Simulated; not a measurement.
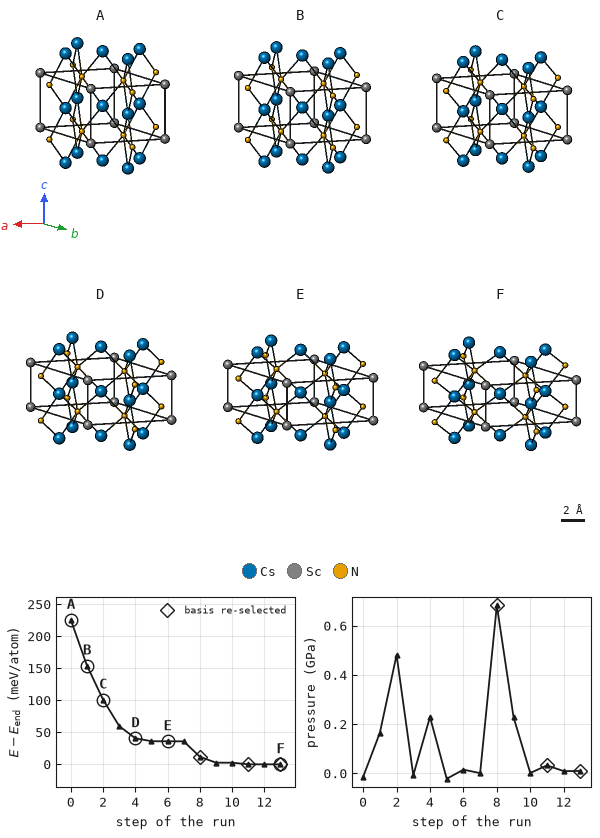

Frames of a relaxation of solid Cs3ScN2 (a generated structure, set up in P6/mmm), marked on the history of the run. The picture is a ball-and-stick view of the cell of the calculation, seen from a free direction.

All numbers below come from DFT PBE, scalar-relativistic, plane waves, PAW.

Input
```yaml
crystal:
  lattice:
    - [6.74727887, 0.0, 0.0]
    - [-3.37363944, 5.84331491, 0.0]
    - [0.0, 0.0, 5.07050319]
  atoms:
    - { symbol: Cs, position: [0.5, 0.0, 0.5] }
    - { symbol: Cs, position: [0.5, 0.5, 0.5] }
    - { symbol: Cs, position: [0.0, 0.5, 0.5] }
    - { symbol: Sc, position: [0.0, 0.0, 0.0], spin: -1.1 }
    - { symbol: "N", position: [0.66666667, 0.33333333, 0.0], spin: 1.59 }
    - { symbol: "N", position: [0.33333333, 0.66666667, 0.0], spin: 1.59 }
basis:
  ecutwfc: 420
kpoints:
  mp_grid: { grid: [6, 6, 8] }
hamiltonian:
  xc: pbe
scf:
  occupations: { method: gaussian, width: 0.1 }
output:
  forces: true
  stress: true
  eigenvalues: true
  populations: true
  write_density: true
  write_potential: true
  elf: true
  volumetric_format: npy
magnetization:
  spin_polarized: true
relax:
  adjacent_minimum: "off"
  f_tol: 0.01
  max_steps: 80
  cell: { stress_tol: 0.05 }
```

Command:
```bash
dft run input.yaml --threads 1 --pin off --max-ram 2048MiB --backend cpu --events-out ev --progress --plain --runs-dir out
```

Q: Describe the path.

A: The atoms keep their places relative to the cell (all moves are under 0.005 Å). The volume changes by +13.8 %, with a = b 6.747 → 8.262 Å (+22.4 %), c 5.071 → 3.849 Å (−24.1 %). Among the contacts that change: Cs1–Cs2 3.374 → 4.131 Å, Cs1–N5 3.197 → 3.065 Å. Bond angles that change, for instance: N5–Cs2–N6 75.1° → 102.2°, N5–Cs2–N5 104.9° → 77.8°, Cs1–N6–Cs1 104.9° → 77.8°. The space group stays P6/mmm (No. 191). The energy falls by 226 meV per atom in 10 accepted moves (13 points after the start). All forces vanish by symmetry, so only the cell relaxes. The pressure goes from −0.01 to 0.01 GPa. The SCF was repeated 3 times at an unchanged geometry on a basis and grid sized afresh for the cell, which shifted the energy by 24.1 meV per atom at most. Energy changes below include the shifts from bases selected anew. From step 0 to 1: volume −0.6 %, energy −71.4 meV per atom. From step 1 to 2: volume −0.4 %, energy −53.3 meV per atom. From step 2 to 4: volume +5.1 %, energy −60.3 meV per atom. From step 4 to 6: volume +2.1 %, energy −4.8 meV per atom. From step 6 to 13: volume +7.1 %, energy −36.0 meV per atom.

| step | E − E(0), meV/atom | pressure, GPa | volume, Å³/atom | note |
| --- | --- | --- | --- | --- |
| 0 | 0.00 | -0.01 | 33.319 |  |
| 1 | -71.43 | 0.17 | 33.134 |  |
| 2 | -124.73 | 0.48 | 33.002 |  |
| 3 | -165.99 | -0.01 | 34.665 |  |
| 4 | -185.01 | 0.23 | 34.673 |  |
| 5 | -189.65 | -0.02 | 35.436 |  |
| 6 | -189.79 | 0.02 | 35.416 |  |
| 7 | -189.81 | 0.00 | 35.430 |  |
| 8 | -213.86 | 0.68 | 35.430 | same geometry, new basis |
| 9 | -223.18 | 0.23 | 37.091 |  |
| 10 | -223.19 | 0.00 | 37.799 |  |
| 11 | -225.75 | 0.03 | 37.799 | same geometry, new basis |
| 12 | -225.73 | 0.01 | 37.918 |  |
| 13 | -225.80 | 0.01 | 37.918 | same geometry, new basis |

Timing: the PBE cell relaxation behind this (6 atoms in its input) needed 8 min (wall time) on one thread of Arm Neoverse V2, with a peak memory of 0.78 GiB. The host was shared, so the time is rough. The program was a development build.
